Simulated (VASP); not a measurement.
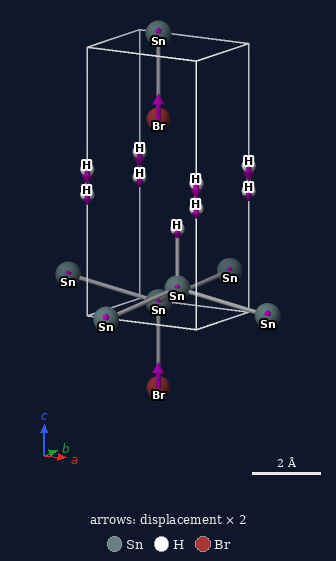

A relaxation of solid Sn2H3Br (a generated structure, set up in P3m1). The starting structure is drawn; purple arrows show the displacements (the part carried along by the change of the cell is left out), magnified 2 times.

A ball-and-stick model of the cell of the calculation, seen slightly off an axis.

The run lets cell and atoms move.

Computed with Kohn-Sham DFT of a periodic cell, PBE, VASP PAW PBE potentials, recommended in VASP 6.6.1.

Input file:
```
SYSTEM = Sn2H3Br
PREC = Accurate ; ENCUT = 520
EDIFF = 1E-6 ; ISMEAR = 0
SIGMA = 0.1 ; LREAL = .False.
LASPH = .True. ; NELM = 120
ALGO = Normal ; ISIF = 3
LWAVE = .False. ; LCHARG = .False.
GGA = PE ; IBRION = 2
NSW = 90 ; EDIFFG = -0.01
KPAR = 4
```

Launched with:
```bash
cat potpaw_PBE.64/Sn_d/POTCAR potpaw_PBE.64/H/POTCAR potpaw_PBE.64/Br/POTCAR > POTCAR
mpirun -np 4 vasp_std > vasp.out
```

Which element moves most?

Answer. Bromine: up to 0.39 Å, against 0.24 Å for hydrogen.

Describe the change and its energy.

Answer. The atom that moves furthest relative to the cell is the Br atom (0.39 Å along +c). Largest moves by element: Br 0.39 Å, H 0.24 Å, Sn 0.09 Å. The volume changes by +7.4 %, with a = b 4.872 → 4.804 Å (−1.4 %), c 7.992 → 8.827 Å (+10.5 %). Some distances before and after: H–Sn 1.768 → 1.740 Å, Sn–Sn 2.903 → 2.876 Å, Br–Sn 2.553 → 2.528 Å. The space group stays P3m1 (No. 156). Over 59 geometry steps the energy falls by 8.8 meV per atom. The largest force component goes from 0.31 to 0.0064 eV/Å. The pressure goes from −0.37 to 0.00 GPa.

Limits of the set-up: without a dispersion correction the spacing of layers or molecules that only dispersion holds together is unreliable.

The PBE cell relaxation behind this (6 atoms in its input) took 13 min of wall time on 4 MPI ranks of Intel Xeon Platinum 8559C (Emerald Rapids). The host was shared, so the time is rough.
